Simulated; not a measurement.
# CeO2 (cotunnite type): the structure under pressure, part 4 of 4

The task, for CeO2 (cotunnite type): follow the structure under pressure.

DFT PBEsol, scalar-relativistic, plane waves, PAW.

## (5) Cell and atoms relaxed at 60 GPa

It takes the final geometry of step 4.

Input file input.yaml:

```yaml
crystal:
  lattice:
    - [5.6104119026, 0.0, 0.0]
    - [0.0, 3.4353571153, 0.0]
    - [0.0, 0.0, 6.5487866566]
  atoms:
    - { symbol: Ce, position: [0.251589665, 0.25, 0.1105485488] }
    - { symbol: Ce, position: [0.751589665, 0.25, 0.3894514512] }
    - { symbol: Ce, position: [0.748410335, 0.75, 0.8894514512] }
    - { symbol: Ce, position: [0.248410335, 0.75, 0.6105485488] }
    - { symbol: O, position: [0.3578048362, 0.25, 0.4309476625] }
    - { symbol: O, position: [0.8578048362, 0.25, 0.0690523375] }
    - { symbol: O, position: [0.6421951638, 0.75, 0.5690523375] }
    - { symbol: O, position: [0.1421951638, 0.75, 0.9309476625] }
    - { symbol: O, position: [0.0272115766, 0.75, 0.3287191548] }
    - { symbol: O, position: [0.5272115766, 0.75, 0.1712808452] }
    - { symbol: O, position: [0.9727884234, 0.25, 0.6712808452] }
    - { symbol: O, position: [0.4727884234, 0.25, 0.8287191548] }
scf:
  occupations: { method: fixed }
output:
  forces: true
  stress: true
  eigenvalues: true
  write_density: true
  write_potential: true
  elf: true
  volumetric_format: npy
hamiltonian:
  xc: pbesol
basis:
  ecutwfc: 560
kpoints:
  mp_grid: { grid: [5, 8, 4] }
relax:
  f_tol: 0.005
  max_steps: 60
  cell: { stress_tol: 0.03, p_target: 60 }
```

Run with:

```sh
> dft run input.yaml --threads 8 --pin off --max-ram 24576MiB --backend cpu --events-out ev --progress --plain --runs-dir out
```

Log:

```text
Warning: RAYON_NUM_THREADS=8 ignored (pool sized by the plan → 8); use --threads N
Engine: dft, x86_64-unknown-linux-gnu
Pseudopotentials: kind: paw
Pseudopotential: Ce, paw, valence charge 12, recommended cutoff 420 eV (normal), Ce.paw
Pseudopotential: O, paw, valence charge 6, recommended cutoff 420 eV (normal), O.paw
Functional definition: PBEsol
  exchange = pbesol_x
  correlation = pbesol_c
Crystal: 12 atoms, lattice volume = 126.220 Å³
Basis set: ecut = 560 eV, 3801 PW (Γ), exchange–correlation on 90×54×108 points (8 copies of the dense FFT grid, shifted against one another)
Bands: 60, of which v1, the nominal top of the filled ones, is band 48 counted from 1 (47 counted from 0)
Symmetry: 8 space group operations
Space group: Pnma (ITA 62), of the structure as read, at distance tolerance 5.0e-5 Å
k-points: 45 of 160
Non-local potential: Ce, projectors of the file, l = 0: 3, l = 1: 2, l = 2: 2, l = 3: 3
Non-local potential: O, projectors of the file, l = 0: 2, l = 1: 2, l = 2: 1
PAW form: soft (Blöchl's): semilocal exchange-correlation on the pseudo side does not see the compensation charge
PAW frozen core: Ce, regenerated for the run's functional, and the local potential with it (the file was generated under x = pbe(κ = 0.804, μ = 0.2195149727645171), c = pbe(β = 0.06672455060314922))
PAW frozen core: O, regenerated for the run's functional, and the local potential with it (the file was generated under x = pbe(κ = 0.804, μ = 0.2195149727645171), c = pbe(β = 0.06672455060314922))
PAW one-centre angular grid: Ce, 590 points (default); XC on 64 Gauss nodes
PAW one-centre angular grid: O, 110 points (default); XC on 64 Gauss nodes
Initial density: superposition of atomic densities (neutral atoms: chi_scale 0, normalization atom), corrected by the library's trained network
Initial wavefunctions: pseudopotential atomic-orbital guess
Functional: x = pbesol(κ = 0.804, μ = 0.12345679012345678), c = pbesol(β = 0.046)
SCF iter   1: F=—  HF=-30444.028606 eV  |F-HF|=—  |Δ(HF+E_count)|=         —  Δρ=2.34e-2  dr2=6.01e-1  ethr=1.77e-3  ⟨swp⟩=3.4  Hψ=9945  notcnv=0  defer=219
preconditioner: auto → Resta (q_TF=auto, 2.607 Å⁻¹)  ε∞=9.7  [insulator: Δε(μ)=1.341 eV  Ē_g=10.537 eV  n_scr=38 (ndim 8)  ℏωp=31.0 eV  f_vac=0.005  ε∞_Penn≈9.7]
SCF iter   2: F=—  HF=-30443.997466 eV  |F-HF|=—  |Δ(HF+E_count)|=   3.11e-2  Δρ=1.82e-2  dr2=4.23e-1  ethr=6.26e-4  ⟨swp⟩=2.8  Hψ=4953  notcnv=0  defer=365
SCF iter   3: F=—  HF=-30443.935650 eV  |F-HF|=—  |Δ(HF+E_count)|=   6.18e-2  Δρ=4.47e-3  dr2=1.43e-2  ethr=4.40e-4  ⟨swp⟩=2.6  Hψ=3747  notcnv=0  defer=295
SCF iter   4: F=—  HF=-30443.933917 eV  |F-HF|=—  |Δ(HF+E_count)|=   1.73e-3  Δρ=1.89e-3  dr2=3.87e-3  ethr=1.49e-5  ⟨swp⟩=3.5  Hψ=4932  notcnv=0  defer=450
SCF iter   5: F=—  HF=-30443.933779 eV  |F-HF|=—  |Δ(HF+E_count)|=   1.38e-4  Δρ=8.38e-4  dr2=6.82e-4  ethr=4.03e-6  ⟨swp⟩=2.7  Hψ=3947  notcnv=0  defer=429
SCF iter   6: F=—  HF=-30443.933709 eV  |F-HF|=—  |Δ(HF+E_count)|=   7.02e-5  Δρ=4.43e-4  dr2=2.77e-4  ethr=7.11e-7  ⟨swp⟩=2.0  Hψ=4288  notcnv=0  defer=367
SCF iter   7: F=—  HF=-30443.933684 eV  |F-HF|=—  |Δ(HF+E_count)|=   2.45e-5  Δρ=2.03e-4  dr2=4.81e-5  ethr=2.89e-7  ⟨swp⟩=2.6  Hψ=4929  notcnv=0  defer=450
SCF iter   8: F=—  HF=-30443.933867 eV  |F-HF|=—  |Δ(HF+E_count)|=   1.82e-4  Δρ=4.19e-5  dr2=1.92e-6  ethr=5.01e-8  ⟨swp⟩=2.0  Hψ=3616  notcnv=0  defer=450
SCF iter   9: F=-30443.933866 eV  HF=-30443.933866 eV  |F-HF|=5.83e-8  |Δ(HF+E_count)|=   1.42e-7  Δρ=6.47e-6  dr2=6.06e-8  ethr=1.04e-10  ⟨swp⟩=18.6  Hψ=25570  notcnv=0
SCF 1 converged in 9 iterations: F = -30443.933866 eV  dr2 = 6.06e-8
relax step   1: F+E_penalty+E_count = -30443.93386630 eV  Δ(F+E_penalty+E_count) = +0.000e0 eV  max|allowed force component| = 5.048e-4 eV/Å  Δτ_max = 0.0000 Å  P = +40.004 GPa  Ω = 126.220 Å³  (9 SCF iters, dr2 threshold 1.00e-7 eV, accepted)
[... from here on, the SCF cycles and remarks between the steps are left out ...]
relax step   2: F+E_penalty+E_count = -30438.55704746 eV  Δ(F+E_penalty+E_count) = +5.377e0 eV  max|allowed force component| = 2.630e-1 eV/Å  Δτ_max = 0.0615 Å  P = +90.518 GPa  Ω = 112.570 Å³  energy of the carried Pulay correction = +2.598e-3 eV  (8 SCF iters, dr2 threshold 1.20e-6 eV, rejected (line search))
relax step   3: F+E_penalty+E_count = -30442.15634502 eV  Δ(F+E_penalty+E_count) = +1.778e0 eV  max|allowed force component| = 5.325e-2 eV/Å  Δτ_max = 0.0222 Å  P = +58.285 GPa  Ω = 120.386 Å³  energy of the carried Pulay correction = +1.052e-3 eV  (12 SCF iters, accepted)
relax step   4: F+E_penalty+E_count = -30441.96629565 eV  Δ(F+E_penalty+E_count) = +1.900e-1 eV  max|allowed force component| = 1.388e-1 eV/Å  Δτ_max = 0.0170 Å  P = +59.807 GPa  Ω = 119.881 Å³  energy of the carried Pulay correction = +1.146e-3 eV  (6 SCF iters, dr2 threshold 1.20e-6 eV, rejected (line search))
relax step   5: F+E_penalty+E_count = -30442.01005494 eV  Δ(F+E_penalty+E_count) = +1.463e-1 eV  max|allowed force component| = 2.103e-2 eV/Å  Δτ_max = 0.0028 Å  P = +59.728 GPa  Ω = 119.986 Å³  energy of the carried Pulay correction = +1.126e-3 eV  (10 SCF iters, accepted)
relax step   6: F+E_penalty+E_count = -30441.97969819 eV  Δ(F+E_penalty+E_count) = +3.036e-2 eV  max|allowed force component| = 4.149e-3 eV/Å  Δτ_max = 0.0019 Å  P = +60.004 GPa  Ω = 119.905 Å³  energy of the carried Pulay correction = +1.141e-3 eV  (4 SCF iters, dr2 threshold 5.04e-7 eV, accepted)
relax step   7: F+E_penalty+E_count = -30441.97846176 eV  Δ(F+E_penalty+E_count) = +1.236e-3 eV  max|allowed force component| = 3.993e-3 eV/Å  Δτ_max = 0.0000 Å  P = +60.008 GPa  Ω = 119.905 Å³  stress off target by 1.37e-2 GPa  SCF on the basis re-selected at this cell (its energy is not comparable with the rows above)  (7 SCF iters)
basis re-selected at this cell: Δ(F+E_penalty+E_count) = +1.236e-3 eV, ΔP = +0.004 GPa vs the last step (what re-selecting the basis moved, of the pressure what is left beyond the Pulay correction that the steps carried, after the strain that the cell walked since its last selection, with what the two solves' SCF thresholds leave and, on support functions, any second-order correction that the steps lacked; it is no measure of the basis error at this ecutwfc). The dense FFT grid was sized anew with the basis: this SCF ran on 45×27×50 points, the steps before it on 45×27×54, so part of this shift can come from that change (see relax.cell in the input reference). This SCF's stress stands 1.37e-2 GPa from its target on what of the cell is left free (relax.cell.stress_tol is 3.00e-2 GPa) and its largest allowed force component is 3.99e-3 eV/Å (relax.f_tol is 5.00e-3 eV/Å): within both
SCF converged after 7 iterations
Free energy (F): -30441.978462 eV
Harris-Foulkes:  -30441.978462 eV  (|F-HF|=2.18e-11)
Internal energy: -30441.978462 eV  (E = F + TS)
E sigma→0 (E₀):  -30441.978462 eV
Fermi energy:    16.939467 eV
--- Per-component energies (eV) ---
  E_band       = 588.795356
  E_kinetic    = 3036.251825
  E_local      = -2451.521788  (includes V_loc(G=0)·N_el)
  E_nonlocal   = 127.900747
  E_hartree    = 907.203318
  E_xc         = -1532.553645
  E_vxc        = -1817.815958  (∫ρ·V_xc dr)
  E_paw        = -22740.626661  (= ΣΔE_a)
  E_vpaw       = -120.431043  (= ΣTr[D̂ρ^β])
  E_aug_tail   = 0.004900  (compensation charges beyond the density's cutoff)
  E_ewald      = -7789.824643
  E_core_change = 1.187485  (= ΣΔE_core)
  E_smearing   = -0.000000  (= −TS)
  E_closure    = 0.000000  (closes the sum)
  Σ components = -30441.978462   (vs F -30441.978462, Δ=0.00e0)
--- Forces (eV/Å), atoms counted from 1 ---
  atom   1  Ce     0.00060066     0.00000000     0.00399267
  atom   2  Ce     0.00060066     0.00000000    -0.00399267
  atom   3  Ce    -0.00060066    -0.00000000    -0.00399267
  atom   4  Ce    -0.00060066    -0.00000000     0.00399267
  atom   5  O     -0.00105055     0.00000000    -0.00133895
  atom   6  O     -0.00105055     0.00000000     0.00133895
  atom   7  O      0.00105055    -0.00000000     0.00133895
  atom   8  O      0.00105055    -0.00000000    -0.00133895
  atom   9  O     -0.00077159     0.00000000    -0.00026171
  atom  10  O     -0.00077159     0.00000000     0.00026171
  atom  11  O      0.00077159     0.00000000     0.00026171
  atom  12  O      0.00077159    -0.00000000    -0.00026171
  max |Σ_I F_I| component: 1.72e-17 eV/Å
--- Stress (GPa, compression-positive) ---
       59.997986       0.000000       0.000000
        0.000000      60.011315       0.000000
        0.000000       0.000000      60.013662
  P = ⅓ Tr σ = 60.0077 GPa (600.077 kbar)
--- Band table (eV; the first three rows and the last of 45) ---
  k-point 0: bands = ["-16.2656", "-15.6324", "-15.5794", "-15.5395", "-4.2618", "-3.6317", "-2.7356", "-1.9661", "-1.4565", "-0.4424", "-0.4253", "-0.0874", "1.1060", "1.2259", "1.9294", "2.0311", "2.0768", "2.1399", "2.3588", "2.6332", "3.6221", "4.2417", "5.1336", "5.4778", "11.7996", "12.0043", "12.0216", "12.2502", "12.6774", "12.7615", "12.8137", "12.8929", "13.3949", "13.4077", "13.4866", "13.5954", "13.7046", "13.9366", "14.7614", "14.8618", "14.8907", "15.1215", "15.3231", "15.4623", "16.0564", "16.6452", "16.8147", "16.9395", "18.5267", "18.6942", "18.8641", "18.8664", "18.8747", "19.0273", "19.1008", "19.1510", "19.1691", "19.2255", "19.2331", "19.2474"]
[... 3 lines left out ...]
--- Relaxed structure (6 steps of the walk, 4 accepted, 1 SCFs on fresh bases) ---
  F+E_penalty+E_count = -30441.97846176 eV   max|allowed force component| = 3.993e-3 eV/Å   (the final SCF, on the basis selected at the relaxed cell)
  cell:  # Å, volume = 119.9047 Å³
    - [5.478086759000865, 1.5509289503633876e-32, 6.893017557170612e-33]
    - [9.496619673301532e-33, 3.389883305760203, -5.200704128770874e-18]
    - [8.045915734135143e-33, -9.914049881956745e-18, 6.456877276146423]
  atoms:
    - { symbol: Ce, position: [0.25257746095330025, 0.24999999999999997, 0.1120626390238246] }
    - { symbol: Ce, position: [0.7525774609533002, 0.24999999999999997, 0.38793736097617526] }
    - { symbol: Ce, position: [0.7474225390466998, 0.7499999999999999, 0.8879373609761751] }
    - { symbol: Ce, position: [0.24742253904669972, 0.7499999999999999, 0.6120626390238246] }
    - { symbol: O, position: [0.35579880471401115, 0.24999999999999997, 0.4325430270990771] }
    - { symbol: O, position: [0.855798804714011, 0.24999999999999997, 0.06745697290092274] }
    - { symbol: O, position: [0.6442011952859888, 0.7499999999999999, 0.5674569729009226] }
    - { symbol: O, position: [0.14420119528598885, 0.7499999999999999, 0.9325430270990771] }
    - { symbol: O, position: [0.028603702638211596, 0.7499999999999999, 0.32480458568271314] }
    - { symbol: O, position: [0.5286037026382117, 0.7499999999999999, 0.17519541431728683] }
    - { symbol: O, position: [0.9713962973617886, 0.24999999999999997, 0.6751954143172867] }
    - { symbol: O, position: [0.47139629736178834, 0.24999999999999997, 0.824804585682713] }
```

It took 18 s on 8 threads of AMD EPYC 9R45 (Zen 5), shared host; peak memory 1.2 GiB.

Relaxation path:

| step | E - E(step 1) (eV/cell) | largest force component (eV/Å) | pressure (GPa) | volume (Å³) |
| --- | --- | --- | --- | --- |
| 1 | 0.0000 | 0.0005 | 40.00 | 126.22 |
| 2 | 5.3768 | 0.2630 | 90.52 | 112.57 |
| 3 | 1.7775 | 0.0533 | 58.29 | 120.39 |
| 4 | 1.9676 | 0.1388 | 59.81 | 119.88 |
| 5 | 1.9238 | 0.0210 | 59.73 | 119.99 |
| 6 | 1.9542 | 0.0041 | 60.00 | 119.90 |
| 7 | 1.9554 | 0.0040 | 60.01 | 119.90 |

Step 1 is the start. Step 7 repeats the geometry before it on a plane-wave basis chosen anew for that cell, so its energy need not be comparable with the rows above. Steps 2, 4 were tried and not accepted.

«Before» is this run's own start.

|  | before | after | change |
| --- | --- | --- | --- |
| a (Å) | 5.610 | 5.478 | -2.4 % |
| b (Å) | 3.435 | 3.390 | -1.3 % |
| c (Å) | 6.549 | 6.457 | -1.4 % |
| volume (Å³/atom) | 10.52 | 9.99 | -5.0 % |
| shortest distance (Å) | 2.170 | 2.137 | -1.5 % |
| space group (0.01 Å) | Pnma | Pnma | same |

Forces and stress were held to the start's 8 operations: a distortion of lower symmetry was not tested.

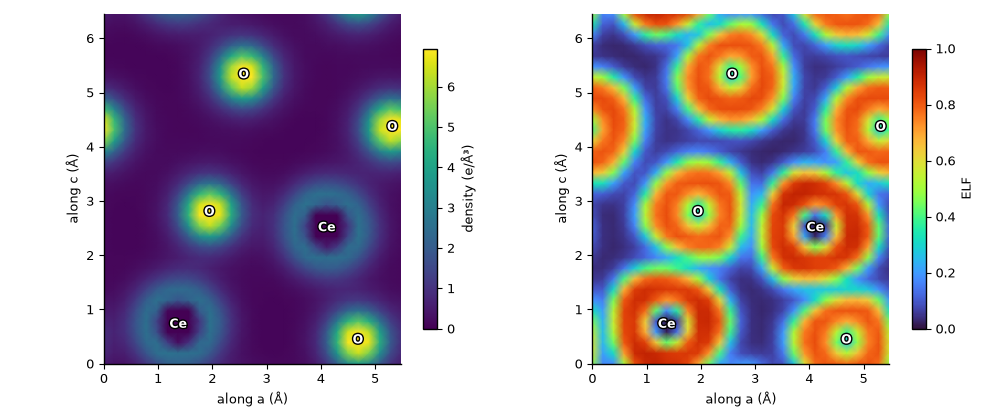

Density (left) and ELF (right) in a lattice plane of the grid's cell (edges 5.48 and 6.46 Å, at 0.250 of the third edge), which holds Ce and O. Only atoms in the plane are labelled. Both are smooth fields of the valence electrons: close to the nuclei they are not physical.

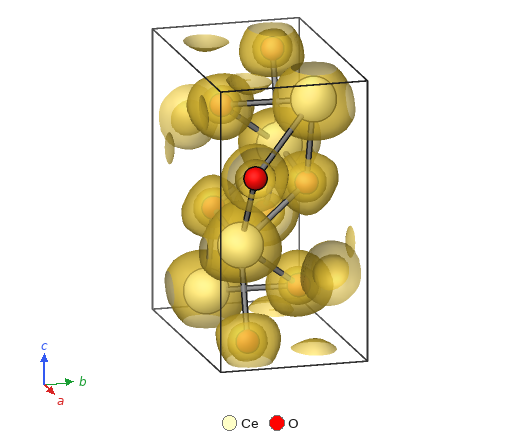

Surface of ELF = 0.77, drawn in one cell.

Maxima of ELF outside the ion cores: 0.83 in the shell around O, 0.6 Å from O.

## (6) The runs side by side

The summary covers parts 1 to 4.

| step | volume (Å³/atom) | pressure (GPa) | energy above the lowest (meV/atom) | gap on the mesh (eV) | time |
| --- | --- | --- | --- | --- | --- |
| 2 | 11.22 | 20.0 | 0.0 | 1.51 | 17 s |
| 3 | 10.84 | 30.0 | 59.1 | 1.52 | 18 s |
| 4 | 10.52 | 40.0 | 128.8 | 1.53 | 16 s |
| 5 | 9.99 | 60.0 | 291.8 | 1.57 | 18 s |

What this shows: From 20 to 60 GPa the volume falls by 10.9 %, and the gap on the mesh goes from 1.51 eV to 1.57 eV. The space group stays Pnma, which the runs' symmetry holds. These runs have no spin-orbit coupling; with Ce it would split and shift bands.

The gaps are Kohn-Sham values of a semilocal functional, not quasiparticle or optical gaps. Such gaps usually fall short of the measured ones.
